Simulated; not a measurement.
The system is TePtS monolayer, Janus.

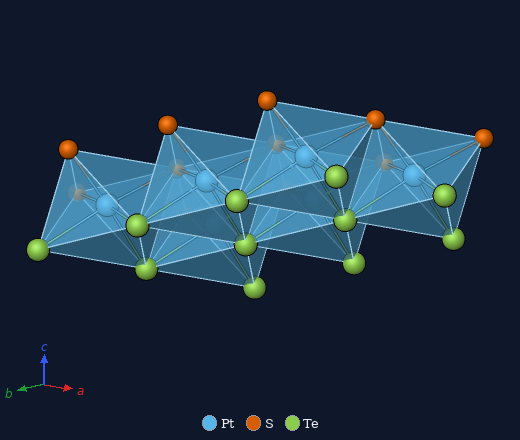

The structure (platinum blue, sulfur orange, tellurium green). 1×2×1 cells are drawn. Some periodic images of atoms are drawn too.

The cell holds 3 atoms: 1 Pt, 1 S and 1 Te. Cell: a = 3.732 Å, b = 3.732 Å, c = 30.000 Å, α = 90.0°, β = 90.0°, γ = 120.0°. Vacuum lies along c.

```xyz
3
Lattice="3.7318 0.0000 0.0000 -1.8659 3.2319 0.0000 0.0000 0.0000 30.0000" Properties=species:S:1:pos:R:3
Pt    0.0000    0.0000   10.0539
S     0.0000    2.1546   11.2202
Te    1.8659    1.0773    8.6260
```

Computed with an electronic-structure code: DFT LDA, scalar-relativistic, plane waves, PAW; PAW set soft_1. Settings: cutoff 420 eV, 12×12×1 k-mesh, 6×6×1 q-mesh, fixed occupations, PAW set soft 1. Values taken over the cell's volume include its vacuum. In a sheet or slab the interpolated bending branch near Γ is rough, since the rotational sum rule isn't imposed. The program warns that the interpolation holds no quadrupole term, so branches close to Γ can be off in this crystal. Spin-orbit coupling is left out, which can matter for the heavy elements here. The PAW files were made for PBE and serve the other functionals too. The starting cell was built on a prototype and not taken from a measurement.

Phonopy on the run's constants, 17x17x1 mesh, Gaussian sigma 2.4 cm-1. Interpolated from a 6×6×1 q mesh.

Give the partial phonon density of states against wavenumber at this level of theory.

The top quarter of the spectrum is 91 % motion of S, the lightest element. Distinct peaks of the partial phonon density of states (Pt) stand at 67, 182, 196 and 259 cm⁻¹; the one at 182 cm⁻¹ is strongest.

The partial phonon density of states has structure finer than the step of the table below, so its rows give means over 20 cm⁻¹, whole bins alone (the curve runs from -12.9 to 320 cm⁻¹). Peaks (cm⁻¹: height): Pt 66.7: 0.0280, 181.8: 0.0911, 196.5: 0.0463, 259.3: 0.0110; S 263.5: 0.110, 292.8: 0.0846; Te 66.7: 0.0209, 121.1: 0.0314, 181.8: 0.0948, 196.5: 0.0645.

The partial phonon density of states by wavenumber; means over each step; values in 1/cm⁻¹/cell:

```
wavenumber (cm⁻¹)       Pt        S       Te
                0  0.00192   3.3e-4  0.00130
               20  0.00560   9.6e-4  0.00399
               40  0.00888  0.00146  0.00672
               60   0.0187  0.00253   0.0142
               80   0.0142  0.00149   0.0125
              100   0.0110   8.3e-4   0.0132
              120  0.00967   3.1e-4   0.0200
              140   5.4e-5   4.0e-7   1.4e-4
              160   4.9e-6   8.8e-7   8.2e-6
              180   0.0468  0.00443   0.0485
              200   0.0210   8.6e-4   0.0282
              220        0        0        0
              240   4.2e-5   3.2e-4   5.2e-6
              260  0.00644   0.0729   5.2e-4
              280  0.00274   0.0334   3.5e-4
              300  0.00286   0.0305   3.1e-4
```

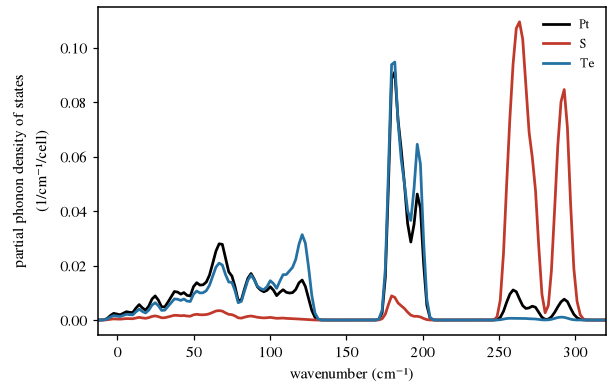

Partial phonon density of states against wavenumber.

The run (DFPT phonons, LDA, TePtS, 3 atoms, k-mesh 12×12×1, cutoff 420 eV, q-mesh 6×6×1) took 33 min on 4 threads of Arm Neoverse N1, shared host.

[Logs are printed without paths, hosts, clocks, repeated set-up lines and the standing remarks that a program may print on its own settings, such as how far it seeks lower states.]

[Hosts, paths, dates, database ids (printed as entryN), source tags and the programs' standing remarks are cut or masked in the printed files.]
